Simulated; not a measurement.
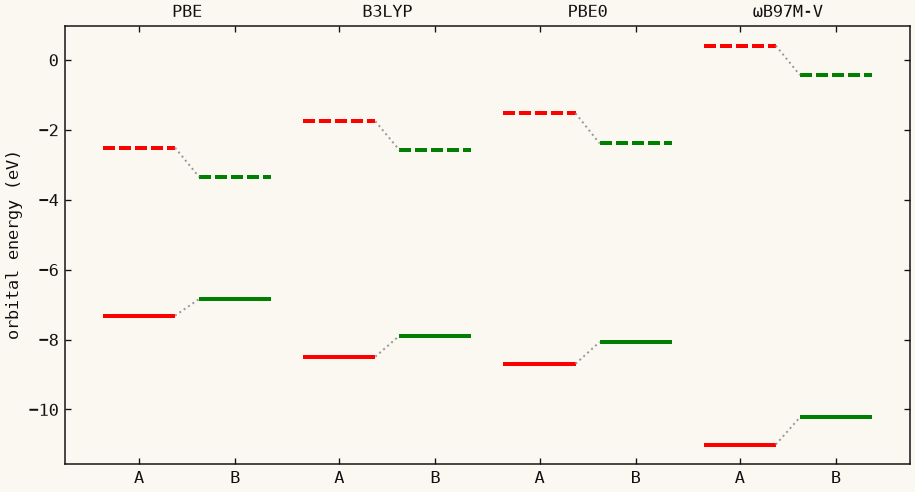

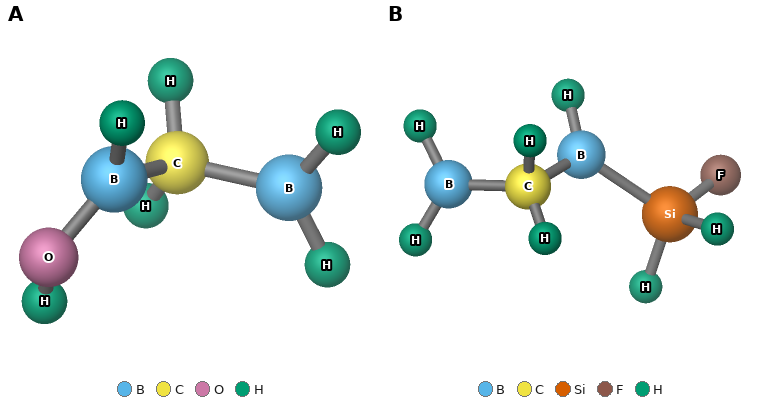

One change: A, CH₆B₂O (SMILES BCBO), becomes B, CH₇B₂FSi (SMILES BCB[SiH2]F). OH on B is replaced by SiH₂F (bound through Si). HOMO (solid) and LUMO (dashed) computed in def2-TZVPP at PBE0-D4/def2-TZVP geometries, both minima by their frequencies, gas phase. Empty levels above zero depend strongly on the basis.

> What does the change do to HOMO and LUMO?

PBE: the HOMO rises by 0.48 eV, the LUMO falls by 0.84 eV, and the separation goes from 4.81 to 3.49 eV. B3LYP: the HOMO rises by 0.60 eV, the LUMO falls by 0.82 eV, and the separation goes from 6.74 to 5.31 eV. PBE0: the HOMO rises by 0.62 eV, the LUMO falls by 0.86 eV, and the separation goes from 7.17 to 5.68 eV. ωB97M-V: the HOMO rises by 0.78 eV, the LUMO falls by 0.84 eV, and the separation goes from 11.41 to 9.79 eV.

> Do the functionals agree on the effect?

They agree on the direction for both levels; the HOMO shift lies between 0.48 and 0.78 eV and the LUMO shift between −0.86 and −0.82 eV, while the separations themselves differ by up to 6.6 eV between functionals.

Known limits of this run: one conformer of each flexible molecule.
